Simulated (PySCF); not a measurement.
Excited-state calculation, with input and output: C$_{5}$H$_{5}$F$_{5}$

- system: C$_{5}$H$_{5}$F$_{5}$, SMILES FC(F)(F)C(F)(F)C1CC1
- method: TDDFT PBE0/def2-SVPD, vertical, gas phase, core orbitals frozen in the response (PySCF 2.14.0)

The run did not end well. The geometry comes from this level: GFN2-xTB.

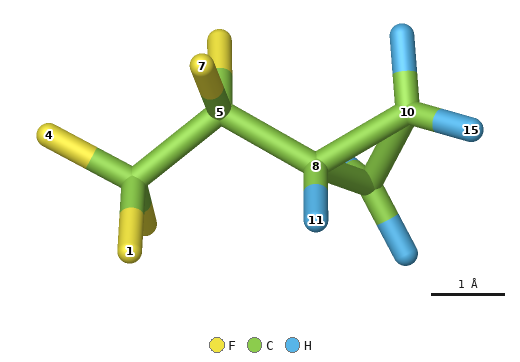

The input geometry (stick view, seen at a tilt; atoms are numbered from 1 in the order of the input). Bond lengths as drawn: C–C 1.49 to 1.55 Å, C–F 1.33 to 1.36 Å and C–H 1.08 Å.

## Input file
```
{"job": {"kind": "uv", "xc": "PBE0", "basis": "def2-SVPD", "nstates": 25, "ntriplets": 5, "tda": false, "scf": {"max_cycle": 2, "damp": 2.0}}, "charge": 0, "multiplicity": 1}
F     -2.211650    -1.346835     0.424733
C     -1.939189    -0.273698    -0.323942
F     -1.601121    -0.716535    -1.538221
F     -3.059473     0.429496    -0.447819
C     -0.777563     0.547147     0.298070
F     -0.569866     1.627123    -0.491940
F     -1.216464     1.038042     1.488471
C      0.463508    -0.287284     0.472055
C      1.413529    -0.433027    -0.681569
C      1.801716     0.395365     0.499296
H      0.289073    -1.129559     1.129114
H      1.165595     0.071966    -1.602587
H      1.879503    -1.395325    -0.820460
H      1.818645     1.468089     0.386394
H      2.539342     0.013024     1.186493
```

The first line tells a small driver script what to run in PySCF; the rest is the geometry in Å.

Hardware: 1 CPU thread, shared host.

Launch command:
```bash
OMP_NUM_THREADS=1 python <driver script> task.json out
```

## The program's output
```
final grid: 140920 points
cycle   1  E = -691.3699135331  dE =  1.690e+00  |g| = 1.057e+00  |ddm| = 5.607e+00
cycle   2  E = -691.1121315840  dE =  2.578e-01  |g| = 1.670e+00  |ddm| = 2.805e+00
SCF not converged, last energy = -691.1121315840
```

## Outcome

```csv
quantity,value
outcome,not converged
total energy,−691.112132 hartree
HOMO,−8.52 eV
LUMO,−0.22 eV
dipole moment,3.11 D
wall time,25 s
peak memory,1.1 GiB
```

## What went wrong

Some settings of this run were drawn to be unusual or wrong. The run did not converge. At least one of its steps failed, so the values that rest on that step are not results.
